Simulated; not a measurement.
# Sb₂Se₃ quintuple layer, 1 layers from above and from the side

Sb₂Se₃ quintuple layer, 1 layers; a = 4.070 Å in the plane. The atoms were relaxed with PBE with D3(BJ) dispersion.

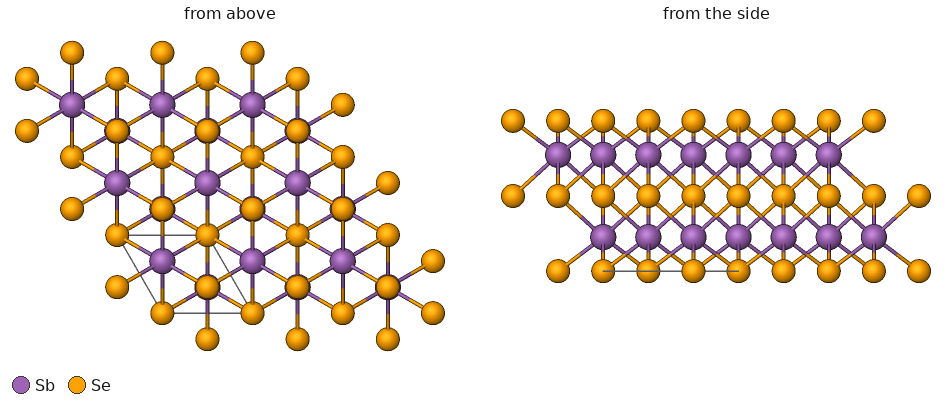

From bottom to top the planes hold Se, Sb, Se, Sb, Se, and the layer measures 6.78 Å from the lowest to the highest nuclei. Each Sb has six Se neighbours, 2.81–2.99 Å away, at the corners of a distorted octahedron. Seen from above, the upper and lower neighbours of Sb show at different places, turned by about 60°, which tells the octahedron from a prism.

Measured cost: 16 s on 4 threads of Intel Xeon Platinum 8559C (Emerald Rapids), shared host (relaxation of atoms, PBE-D3(BJ), Sb2Se3, 5 atoms, k-mesh 12×12×1, cutoff 420 eV).
